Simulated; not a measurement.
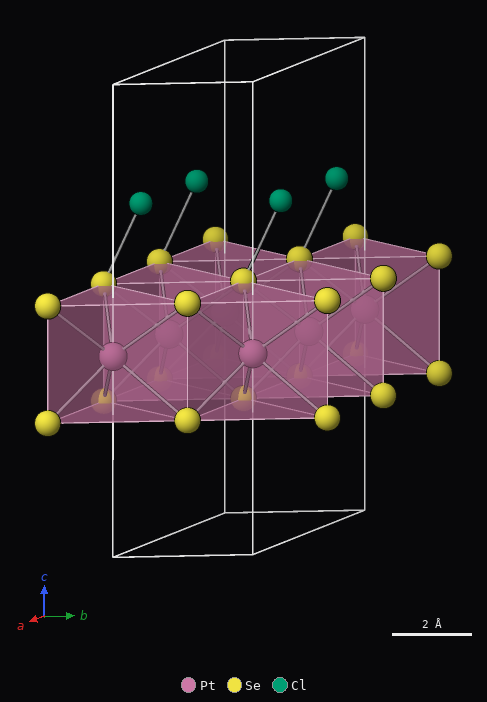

*The starting structure (polyhedral view of the 2 × 1 repeat of the cell, with the vacuum cut short, seen slightly off an axis; polyhedra are completed across the faces of the cell). An atom can appear more than once, as a periodic image.*

## Geometry relaxation, with input and output: PtSe$_{2}$Cl (part 1 of 2)

System: PtSe$_{2}$Cl (slab, 4 atoms in the cell).
Method: DFT, PBE, dispersion d3bj, plane waves, PAW, PAW set soft_1, spin-polarised.

The input holds or restrains some coordinates. Forces given for the steps count only the free coordinates.

**Log**
```
Warning: crystal.symmetry: narrowed to the stabiliser of the k-point mesh — unitary ops 2 → 1; excluded 1 operation that carries a point of the 9×9×1 mesh (shift [0.5, 0.5, 0]) off the mesh (the run samples exactly the mesh kpoints.mp_grid names, as under crystal.symmetry.detect: false, and its converged state has the mesh's symmetry, not the crystal's; ε∞, the Born charges and the force constants of a linear response (`dielectric:` by the response, `phonons.method: dfpt`) are averaged over those of the crystal's operations that the state keeps within a tolerance, where `mesh_tensors`, `unaveraged_element` or `gamma_mean_max_change_ev_ang2` stands beside them; a row that `dielectric.field_direction` solves alone is averaged likewise, with nothing beside; a Γ-centred mesh of equal divisions is mapped onto itself by every operation and keeps the whole group, as does a half-shifted one under kpoints.further_shifts: images)
Engine: dft, x86_64-unknown-linux-gnu
Pseudopotentials: kind: paw
Pseudopotential: Pt, paw, valence charge 18, recommended cutoff 420 eV (normal), [file]
Pseudopotential: Se, paw, valence charge 16, recommended cutoff 420 eV (normal), [file]
Pseudopotential: Cl, paw, valence charge 7, recommended cutoff 420 eV (normal), [file]
Functional definition: PBE
  parameter kappa = 0.804
  parameter beta = 0.06672455060314922
  exchange = pbe_x(kappa = kappa, mu = beta*pi^2/3)
  correlation = pbe_c(beta = beta)
Crystal: 4 atoms, lattice volume = 203.887 Å³
Basis set: ecut = 420 eV, 3943 PW (Γ), exchange–correlation on 48×48×250 points (8 copies of the dense FFT grid, shifted against one another)
Bands: 35, of which v1, the nominal top of the filled ones, is band 29 counted from 1 (28 counted from 0)
Symmetry: 1 space group operations
k-points: 41 of 81 (time reversal used)
Non-local potential: Pt, projectors of the file, l = 0: 3, l = 1: 2, l = 2: 2, l = 3: 1
Non-local potential: Se, projectors of the file, l = 0: 2, l = 1: 2, l = 2: 3, l = 3: 1
Non-local potential: Cl, projectors of the file, l = 0: 2, l = 1: 2, l = 2: 1
PAW form: soft (Blöchl's): semilocal exchange-correlation on the pseudo side does not see the compensation charge
PAW one-centre angular grid: Pt, 590 points (default); XC on 64 Gauss nodes
PAW one-centre angular grid: Se, 590 points (default); XC on 64 Gauss nodes
PAW one-centre angular grid: Cl, 110 points (default); XC on 64 Gauss nodes
Initial density: superposition of atomic densities (neutral atoms: chi_scale 0, normalization atom)
Starting moments: Σ|m| = 1 μB on 1 of 4 sites
Initial wavefunctions: pseudopotential atomic-orbital guess
Functional: x = pbe(κ = 0.804, μ = 0.2195149727645171), c = pbe(β = 0.06672455060314922)
SCF iter   1: F=—  HF=-24543.629537 eV  |F-HF|=—  |Δ(HF+E_count)|=         —  Δρ=2.35e-2 (↑1.88e-2 ↓2.35e-2)  dr2=6.02e0  dr2_m=1.61e-1  M=0.159 μB ∫|m|=0.257 μB  β_m=0.36  ethr=3.10e-3  p=0.000 e·Å  D=9.68e-6 V/Å  ΔV_dip=-0.00 eV  dr2_dipole=6.37e-1  V_vac-E_F(+/−)=4.85/4.85 eV  ⟨swp⟩=8.4  Hψ=13606  notcnv=0
Mixer restart at iter 1: flushing history
efield: sawtooth ramp at fractional position 0.8352 (placed from the atoms, in the widest stretch of the axis that holds none; the zero of the levels goes with the place), width 0.0400; the density the first Hamiltonian is built on has a dipole p = 0.000 e·Å; the dipole correction subtracts the counter field D = 9.68e-6 V/Å, which shifts the + side's vacuum level by -0.00 eV against the − side's; the planar-averaged density in the ramp window peaks in size at 2.7e-5 e/Å³
preconditioner: auto → LDOS  [metal: Δε(μ)=0.017 eV  Ē_g=9.773 eV  σ=0.100 eV  W_gap=0.10  n_scr=42 (ndim 8)  ℏωp=14.0 eV  f_vac=0.560  D(μ)=4.43/eV (n_scr^D=10)]
spin=Collinear: LDOS preconditioning applied to the charge; magnetization (m = ρ↑ − ρ↓) channel mixes plain (no charge-response kernel on spin).
SCF iter   2: F=—  HF=-24543.634876 eV  |F-HF|=—  |Δ(HF+E_count)|=   5.34e-3  Δρ=1.60e-2 (↑1.28e-2 ↓1.60e-2)  dr2=3.13e0  dr2_m=7.31e-2  M=0.168 μB ∫|m|=0.237 μB  β_m=0.57  ethr=3.10e-3  p=-0.033 e·Å  D=-2.89e-2 V/Å  ΔV_dip=0.54 eV  dr2_dipole=2.60e-1  V_vac-E_F(+/−)=5.38/4.84 eV  ⟨swp⟩=2.0  Hψ=3893  notcnv=0  defer=143
density mixer auto → msr1: a metal under ldos (density of states about μ 1.01 of a free-electron gas's, 42 screened modes)
SCF iter   3: F=—  HF=-24543.633548 eV  |F-HF|=—  |Δ(HF+E_count)|=   1.33e-3  Δρ=4.21e-3 (↑4.21e-3 ↓4.12e-3)  dr2=3.72e-1  dr2_m=1.79e-3  M=0.112 μB ∫|m|=0.133 μB  β_m=0.66  ethr=3.10e-3  p=-0.106 e·Å  D=-9.45e-2 V/Å  ΔV_dip=1.75 eV  dr2_dipole=1.24e-2  V_vac-E_F(+/−)=6.54/4.79 eV  ⟨swp⟩=2.6  Hψ=3677  notcnv=0  defer=145
SCF iter   4: F=—  HF=-24543.620489 eV  |F-HF|=—  |Δ(HF+E_count)|=   1.31e-2  Δρ=2.51e-3 (↑2.51e-3 ↓2.33e-3)  dr2=1.46e-1  dr2_m=3.40e-4  M=0.073 μB ∫|m|=0.082 μB  β_m=0.80  ethr=6.53e-4  p=-0.121 e·Å  D=-1.08e-1 V/Å  ΔV_dip=1.99 eV  dr2_dipole=1.56e-2  V_vac-E_F(+/−)=6.85/4.85 eV  ⟨swp⟩=2.2  Hψ=3793  notcnv=0  defer=150
SCF iter   5: F=—  HF=-24543.608001 eV  |F-HF|=—  |Δ(HF+E_count)|=         —  Δρ=1.08e-3 (↑1.08e-3 ↓1.00e-3)  dr2=2.36e-2  dr2_m=9.00e-5  M=0.036 μB ∫|m|=0.038 μB  β_m=0.80  ethr=2.57e-4  p=-0.116 e·Å  D=-1.03e-1 V/Å  ΔV_dip=1.90 eV  dr2_dipole=3.68e-3  V_vac-E_F(+/−)=6.86/4.96 eV  ⟨swp⟩=2.0  Hψ=3375  notcnv=0  defer=150
SCF iter   6: F=—  HF=-24543.604803 eV  |F-HF|=—  |Δ(HF+E_count)|=   3.20e-3  Δρ=2.88e-4 (↑2.75e-4 ↓2.88e-4)  dr2=1.32e-3  dr2_m=5.36e-5  M=0.022 μB ∫|m|=0.023 μB  β_m=0.84  ethr=4.14e-5  p=-0.114 e·Å  D=-1.01e-1 V/Å  ΔV_dip=1.87 eV  dr2_dipole=4.61e-4  V_vac-E_F(+/−)=6.89/5.02 eV  ⟨swp⟩=2.0  Hψ=3653  notcnv=0  defer=150
SCF iter   7: F=—  HF=-24543.604684 eV  |F-HF|=—  |Δ(HF+E_count)|=   1.19e-4  Δρ=1.52e-4 (↑1.52e-4 ↓1.23e-4)  dr2=2.84e-4  dr2_m=7.97e-6  M=0.014 μB ∫|m|=0.015 μB  β_m=0.75  ethr=2.31e-6  p=-0.111 e·Å  D=-9.86e-2 V/Å  ΔV_dip=1.83 eV  dr2_dipole=5.81e-5  V_vac-E_F(+/−)=6.87/5.05 eV  ⟨swp⟩=2.0  Hψ=4059  notcnv=0  defer=150
SCF iter   8: F=—  HF=-24543.604646 eV  |F-HF|=—  |Δ(HF+E_count)|=   3.87e-5  Δρ=5.40e-5 (↑5.40e-5 ↓3.88e-5)  dr2=1.14e-5  dr2_m=3.28e-6  M=0.009 μB ∫|m|=0.009 μB  β_m=0.87  ethr=4.98e-7  p=-0.110 e·Å  D=-9.78e-2 V/Å  ΔV_dip=1.81 eV  dr2_dipole=3.44e-7  V_vac-E_F(+/−)=6.87/5.06 eV  ⟨swp⟩=2.0  Hψ=3825  notcnv=0  defer=150
SCF iter   9: F=—  HF=-24543.604651 eV  |F-HF|=—  |Δ(HF+E_count)|=   5.02e-6  Δρ=2.71e-5 (↑2.71e-5 ↓2.68e-5)  dr2=1.46e-6  dr2_m=1.14e-6  M=0.006 μB ∫|m|=0.006 μB  β_m=0.94  ethr=2.00e-8  p=-0.110 e·Å  D=-9.76e-2 V/Å  ΔV_dip=1.81 eV  dr2_dipole=6.84e-8  V_vac-E_F(+/−)=6.87/5.07 eV  ⟨swp⟩=2.0  Hψ=4575  notcnv=0  defer=150
SCF iter  10: F=—  HF=-24543.604653 eV  |F-HF|=—  |Δ(HF+E_count)|=   1.88e-6  Δρ=1.37e-5 (↑1.04e-5 ↓1.37e-5)  dr2=5.51e-7  dr2_m=1.79e-7  M=0.002 μB ∫|m|=0.002 μB  β_m=0.91  ethr=2.56e-9  p=-0.110 e·Å  D=-9.73e-2 V/Å  ΔV_dip=1.80 eV  dr2_dipole=4.39e-9  V_vac-E_F(+/−)=6.87/5.07 eV  ⟨swp⟩=2.2  Hψ=5209  notcnv=0  defer=150
SCF iter  11: F=—  HF=-24543.604653 eV  |F-HF|=—  |Δ(HF+E_count)|=   3.04e-7  Δρ=6.09e-6 (↑6.09e-6 ↓6.05e-6)  dr2=1.88e-7  dr2_m=4.83e-8  M=0.001 μB ∫|m|=0.001 μB  β_m=0.86  ethr=9.67e-10  p=-0.110 e·Å  D=-9.73e-2 V/Å  ΔV_dip=1.80 eV  dr2_dipole=4.32e-9  V_vac-E_F(+/−)=6.87/5.07 eV  ⟨swp⟩=2.4  Hψ=5240  notcnv=0  defer=150
SCF iter  12: F=-24543.604653 eV  HF=-24543.604653 eV  |F-HF|=8.48e-9  |Δ(HF+E_count)|=   3.92e-8  Δρ=2.70e-6 (↑2.33e-6 ↓2.70e-6)  dr2=2.91e-8  dr2_m=7.90e-9  M=0.000 μB ∫|m|=0.001 μB  ethr=3.30e-10  p=-0.110 e·Å  D=-9.73e-2 V/Å  ΔV_dip=1.80 eV  dr2_dipole=4.91e-9  V_vac-E_F(+/−)=6.87/5.07 eV  ⟨swp⟩=12.3  Hψ=12779  notcnv=0
WARN: the starting moments were not kept: the SCF closed with an absolute magnetisation of 5.1e-4 μB, where they sum to 1 μB in size (1 site). That is at most 0.1 of that sum. Measured as dr2_m measures the in/out step, that magnetisation stands 3.3e-8 eV from none, at or under the dr2_threshold of 1.6e-5 eV: it is no larger than a step whose dr2_m would equal this threshold. The system may hold no moment; this SCF shows only that its start led to no more than that. To try another start: raise the starting moments (crystal.atoms[].spin, magnetization.per_species, magnetization.initial_magnetization, or on a non-collinear deck that types none of these the spinor_matrix: blocks that start its atoms; where the total moment is fixed, keep their sum and leave initial_magnetization as it is; typed ones take the place of any that the run laid by itself, positive ones on a crystal's lanthanoids without a Hubbard term where scf.initial_density.shell_occupations: [] is typed) or, if the notice of its spin-set hold's release reads "site moments contracting" or "site moments show no strong build", lengthen the hold (scf.mixing.spin_hold: { on: { confirm: 4 } }). Each may lead to a state that holds a moment. A second SCF, from the converged charge density, with the starting moments and any scf.initial_density.shell_occupations laid on it anew, would have followed, and was not run: the deck does not ask for one (magnetization.retry_lost_moments is false, the default). To let it run, set magnetization.retry_lost_moments: true and run the deck again, where that key's refused combinations let it; where memory then withholds it, that run's warning says so.
SCF 1 converged in 12 iterations: F = -24543.604653 eV  dr2 = 2.91e-8
  greatest PAW one-centre occupation: 1.000 electrons in one spin orbital (limit 2), on the Pt atom at site 0 (counted from 0), in its partial waves of l = 0
relax step   1: F+E_penalty+E_count = -24543.60465295 eV  Δ(F+E_penalty+E_count) = +0.000e0 eV  max|allowed force component| = 3.648e-1 eV/Å  Δτ_max = 0.0000 Å  (12 SCF iters, dr2 threshold 1.56e-5 eV, accepted)
Initial density: handed on by an earlier stage of this run
Starting moments: Σ|m| = 1 μB on 1 of 4 sites; this step starts from the density that it was given
Initial wavefunctions: those handed on with the density
iter 1 solved again at ethr=4.80e-5 eV; its pass at ethr=3.10e-3 eV (dr2=2.74e-2 eV) is discarded
SCF iter   1: F=—  HF=-24543.616349 eV  |F-HF|=—  |Δ(HF+E_count)|=         —  Δρ=1.08e-3 (↑9.92e-4 ↓1.08e-3)  dr2=2.75e-2  dr2_m=7.59e-4  M=-0.003 μB ∫|m|=0.014 μB  β_m=0.30  ethr=4.80e-5  p=-0.110 e·Å  D=-9.73e-2 V/Å  ΔV_dip=1.80 eV  dr2_dipole=1.12e-2  V_vac-E_F(+/−)=6.86/5.06 eV  ⟨swp⟩=1.0  Hψ=7955  notcnv=0  defer=152
efield: sawtooth ramp at fractional position 0.8352 (handed on by an earlier solve), width 0.0400; the density the first Hamiltonian is built on has a dipole p = -0.110 e·Å; the dipole correction subtracts the counter field D = -9.73e-2 V/Å, which shifts the + side's vacuum level by +1.80 eV against the − side's; the planar-averaged density in the ramp window peaks in size at 2.7e-5 e/Å³
preconditioner: auto → LDOS  [metal: Δε(μ)=0.001 eV  Ē_g=9.867 eV  σ=0.100 eV  W_gap=0.01  n_scr=42 (ndim 8)  ℏωp=14.0 eV  f_vac=0.565  D(μ)=4.54/eV (n_scr^D=10)]
spin=Collinear: LDOS preconditioning applied to the charge; magnetization (m = ρ↑ − ρ↓) channel mixes plain (no charge-response kernel on spin).
SCF iter   2: F=—  HF=-24543.615283 eV  |F-HF|=—  |Δ(HF+E_count)|=   1.07e-3  Δρ=7.12e-4 (↑7.06e-4 ↓7.12e-4)  dr2=1.49e-2  dr2_m=4.06e-4  M=-0.002 μB ∫|m|=0.012 μB  β_m=0.56  ethr=4.80e-5  p=-0.107 e·Å  D=-9.50e-2 V/Å  ΔV_dip=1.76 eV  dr2_dipole=6.24e-3  V_vac-E_F(+/−)=6.82/5.06 eV  ⟨swp⟩=1.0  Hψ=2870  notcnv=0  defer=154
density mixer auto → msr1: a metal under ldos (density of states about μ 1.04 of a free-electron gas's, 42 screened modes)
SCF iter   3: F=—  HF=-24543.614584 eV  |F-HF|=—  |Δ(HF+E_count)|=   6.98e-4  Δρ=1.65e-4 (↑1.65e-4 ↓1.21e-4)  dr2=5.67e-4  dr2_m=1.52e-5  M=-0.001 μB ∫|m|=0.003 μB  β_m=0.64  ethr=2.61e-5  p=-0.102 e·Å  D=-9.04e-2 V/Å  ΔV_dip=1.67 eV  dr2_dipole=2.34e-4  V_vac-E_F(+/−)=6.74/5.07 eV  ⟨swp⟩=1.5  Hψ=3014  notcnv=0  defer=154
SCF iter   4: F=—  HF=-24543.614576 eV  |F-HF|=—  |Δ(HF+E_count)|=   8.26e-6  Δρ=3.71e-5 (↑3.24e-5 ↓3.71e-5)  dr2=1.24e-5  dr2_m=5.45e-7  M=-0.001 μB ∫|m|=0.001 μB  β_m=0.72  ethr=9.94e-7  p=-0.100 e·Å  D=-8.92e-2 V/Å  ΔV_dip=1.65 eV  dr2_dipole=9.34e-7  V_vac-E_F(+/−)=6.72/5.07 eV  ⟨swp⟩=2.0  Hψ=3726  notcnv=0  defer=154
iter 5 did not close the SCF: its close was put off for a magnetic moment that had not settled (scf_convergence_deferred on its scf_iter line)
SCF iter   5: F=-24543.614579 eV  HF=-24543.614579 eV  |F-HF|=1.98e-7  |Δ(HF+E_count)|=   2.83e-6  Δρ=1.69e-5 (↑1.69e-5 ↓1.17e-5)  dr2=1.63e-6  dr2_m=6.37e-8  M=-0.001 μB ∫|m|=0.001 μB  β_m=0.73  ethr=1.46e-8  p=-0.100 e·Å  D=-8.89e-2 V/Å  ΔV_dip=1.65 eV  dr2_dipole=2.49e-8  V_vac-E_F(+/−)=6.72/5.07 eV  ⟨swp⟩=11.1  Hψ=15012  notcnv=0
iter 6 did not close the SCF: its close was put off for a magnetic moment that had not settled (scf_convergence_deferred on its scf_iter line)
SCF iter   6: F=-24543.614579 eV  HF=-24543.614579 eV  |F-HF|=4.58e-7  |Δ(HF+E_count)|=   3.33e-7  Δρ=4.25e-6 (↑4.25e-6 ↓3.82e-6)  dr2=5.74e-7  dr2_m=5.11e-9  M=-0.000 μB ∫|m|=0.000 μB  β_m=0.72  ethr=2.86e-9  p=-0.100 e·Å  D=-8.88e-2 V/Å  ΔV_dip=1.64 eV  dr2_dipole=7.87e-8  V_vac-E_F(+/−)=6.72/5.07 eV  ⟨swp⟩=5.2  Hψ=10809  notcnv=0
SCF iter   7: F=-24543.614579 eV  HF=-24543.614579 eV  |F-HF|=7.40e-8  |Δ(HF+E_count)|=   7.77e-8  Δρ=1.95e-6 (↑1.95e-6 ↓1.69e-6)  dr2=9.42e-8  dr2_m=1.73e-9  M=-0.000 μB ∫|m|=0.000 μB  ethr=1.01e-9  p=-0.100 e·Å  D=-8.88e-2 V/Å  ΔV_dip=1.64 eV  dr2_dipole=1.20e-8  V_vac-E_F(+/−)=6.72/5.07 eV  ⟨swp⟩=4.4  Hψ=9315  notcnv=0
the starting moments were not kept: the SCF closed with an absolute magnetisation of 2.6e-4 μB, where they sum to 1 μB in size (1 site). That is at most 0.1 of that sum. Measured as dr2_m measures the in/out step, that magnetisation stands 9.4e-9 eV from none, at or under the dr2_threshold of 8.3e-6 eV: it is no larger than a step whose dr2_m would equal this threshold.
SCF 2 converged in 7 iterations: F = -24543.614579 eV  dr2 = 9.42e-8
relax step   2: F+E_penalty+E_count = -24543.61457917 eV  Δ(F+E_penalty+E_count) = -9.926e-3 eV  max|allowed force component| = 9.018e-2 eV/Å  Δτ_max = 0.0430 Å  (7 SCF iters, dr2 threshold 8.32e-6 eV, accepted)
```

Cost: a run of the calculation behind this (4 atoms in its input) needed 5.6 min (wall time) on 2 threads of Arm Neoverse V1, with a peak memory of 0.74 GiB. The command was `dft run input.yaml --threads 2 --pin off --max-ram 6144MiB --backend cpu --events-out ev --progress --plain --runs-dir out`. The host was shared with other jobs. The program was a development build.
